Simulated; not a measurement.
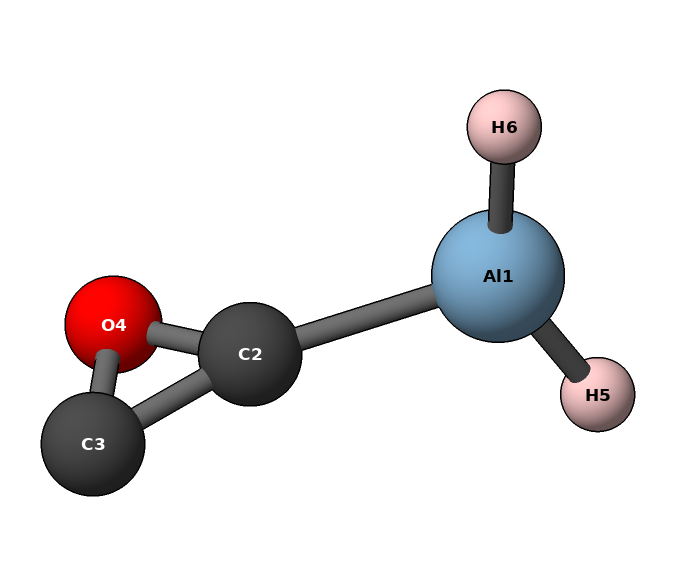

The questions are on Mulliken charges. State: charge +1, singlet. Computed geometry: PBE0-D4/def2-TZVP optimisation. No frequency run is at hand to confirm it as a minimum. Level of theory: RKS PBE0-D4/def2-TZVP.

List the Mulliken charges.

```csv
atom,value (e)
Al1,0.55
C2,0.16
C3,0.16
O4,0.06
H5,0.03
H6,0.03
```

Mulliken values depend strongly on the basis set and can even reverse the polarity of a bond.

The PBE0-D4/def2-TZVP run behind this (6 atoms in its input) needed 20 s of wall time on 2 threads of Arm Neoverse V1. The host was shared with other jobs. The program was a development build.
